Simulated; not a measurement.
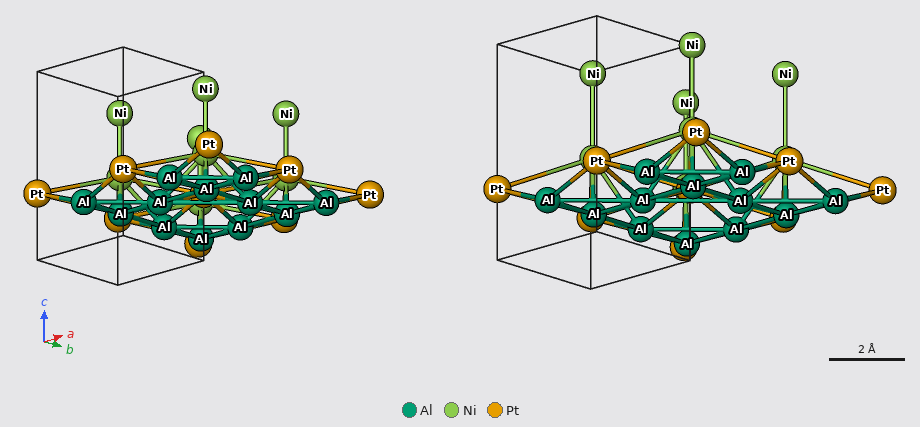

Two geometries of crystalline Al₃Ni₂Pt (a generated structure, set up in P3m1) (coarse preliminary run), drawn at one scale. One is the start of a relaxation, the other its converged end. Style: ball-and-stick. Shown: the cell of the calculation, repeated 2 × 2 × 1 with one cell outlined, from a free direction.

Method: DFT PBE, scalar-relativistic, plane waves, PAW. Set-up: plane-wave cutoff 420 eV; k-point mesh 6 × 6 × 4; occupations gaussian; smearing width 0.1 eV; collinear spin; cell and atoms relaxed; force threshold 0.04 eV/Å; at most 70 steps.

**Which of the two is the end point?**

The right one is the relaxed one. Over 8 accepted moves (10 points after the start) the energy falls by 2054 meV per atom. The largest force component goes from 12 to 0.033 eV/Å. Pressure: 87.34 GPa at the start and −0.11 GPa at the end. The SCF was repeated twice at an unchanged geometry on a basis and grid sized afresh for the cell, which shifted the energy by 36.2 meV per atom at most. The largest move relative to the cell is that of a Ni atom, 0.51 Å along +c. Largest moves by element: Ni 0.51 Å, Al 0.22 Å, Pt 0.14 Å. Cell: a = b 4.462 → 5.169 Å (+15.8 %), c 5.134 → 5.878 Å (+14.5 %). Volume +53.6 %. Among the contacts that change: Ni–Ni 1.754 → 2.308 Å, Ni–Pt 2.660 → 3.183 Å, Al–Al 2.043 → 2.556 Å, Al–Ni 1.854 → 2.344 Å. Among the angles between lasting bonds that change: Al–Ni–Al 56.1° → 68.2°, Al–Ni–Ni 147.1° → 139.7°. The space group stays P3m1 (No. 156). The program noted that the starting moments weren't kept.

A run of the PBE cell relaxation behind this (6 atoms in its input) needed 41 s (wall time) on 4 threads of AMD EPYC 9R45 (Zen 5), with a peak memory of 0.66 GiB. Command: `dft run input.yaml --threads 4 --pin off --max-ram 8192MiB --backend cpu --events-out ev --progress --plain --runs-dir out`. The host was shared, so the time is rough. The program was a development build.
